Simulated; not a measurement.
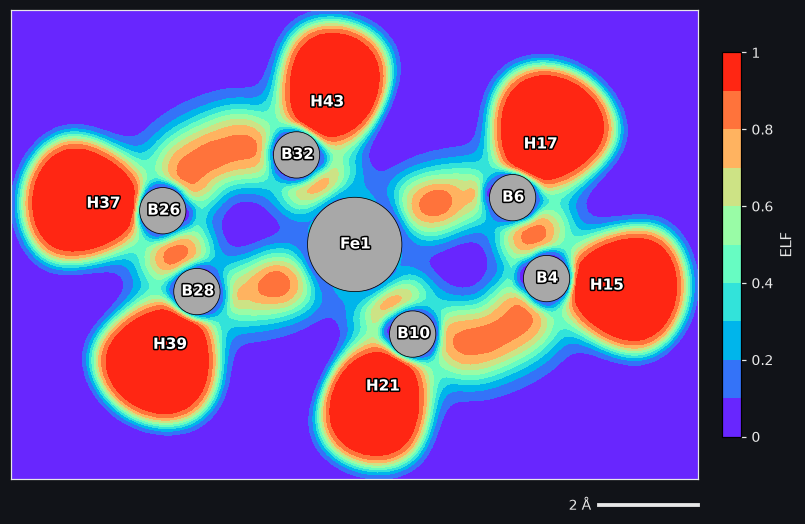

Figure 1: C4H22B18Fe (charge −2). Electron localisation function on the plane of atoms Fe1, B10 and H21. Grey discs cover the atomic cores.

Geometry: r2SCAN-D4/def2-SVP; the highest occupied orbital lies above zero, a sign that basis and functional describe the outermost electron poorly.

The calculation used an electronic-structure code, RKS PBE0-D4/def2-TZVP.

```xyz
45

Fe   -0.0026    0.0008    0.0001
C    -1.2146    0.5743    1.5102
B     1.5025    0.2039    1.4442
B     0.0073   -0.0145    3.9263
B     1.0625    1.0514    2.9688
B    -0.6821    1.3062    2.9745
B    -0.2120   -1.5217    2.9921
C     0.2211    1.3231    1.5092
B    -1.4718   -0.2703    2.9710
B     0.7279   -1.4001    1.4584
B    -1.0305   -1.1168    1.4459
B     1.3674   -0.6980    2.9908
H    -2.0718    1.1160    1.1044
H     2.5885    0.5236    1.0164
H    -0.0218    0.0429    5.1372
H     1.7636    1.9330    3.4096
H    -1.2138    2.3265    3.3387
H    -0.4087   -2.5788    3.5567
H     0.2670    2.3358    1.1029
H    -2.5954   -0.3402    3.4135
H     1.2578   -2.4164    1.0377
H    -1.9150   -1.8244    1.0197
H     2.3476   -1.1415    3.5542
C    -0.2231   -1.3224   -1.5085
B     1.0265    1.1188   -1.4438
B    -0.0024    0.0129   -3.9261
B     1.4734    0.2707   -2.9660
B     0.6849   -1.3064   -2.9705
B    -1.3663    0.6965   -2.9962
C     1.2124   -0.5727   -1.5059
B    -1.0601   -1.0526   -2.9710
B    -0.7320    1.4004   -1.4621
B    -1.5052   -0.2038   -1.4484
B     0.2127    1.5213   -2.9930
H    -0.2697   -2.3348   -1.1013
H     1.9091    1.8276   -1.0155
H     0.0302   -0.0455   -5.1369
H     2.5985    0.3410   -3.4044
H     1.2186   -2.3266   -3.3317
H    -2.3447    1.1388   -3.5639
H     2.0687   -1.1135   -1.0970
H    -1.7590   -1.9351   -3.4133
H    -1.2637    2.4172   -1.0449
H    -2.5924   -0.5243   -1.0240
H     0.4104    2.5779   -3.5581
```

**Describe what can be read from this map.**

The plane passes through Fe, B and H nuclei. B–B (1.77 Å): the ELF peaks at about 0.85 between the atoms (localised, covalent bonding). Fe–B (2.15 Å): the ELF peaks at about 0.75 in the valence shell of B, 0.8 Å from its nucleus, and is about 0.35 at the midpoint.

The PBE0-D4/def2-TZVP single point behind this (45 atoms in its input) took 13 s (wall time) on one NVIDIA H100 GPU, with 2 threads of AMD EPYC 7R13. Command: `dft run in.yaml --threads 2 --pin off --events-out ev --progress --plain --max-ram 22528MiB --backend cuda --devices 0, --max-vram 18GiB`. The host and GPU were shared with other jobs. The program was a development build.
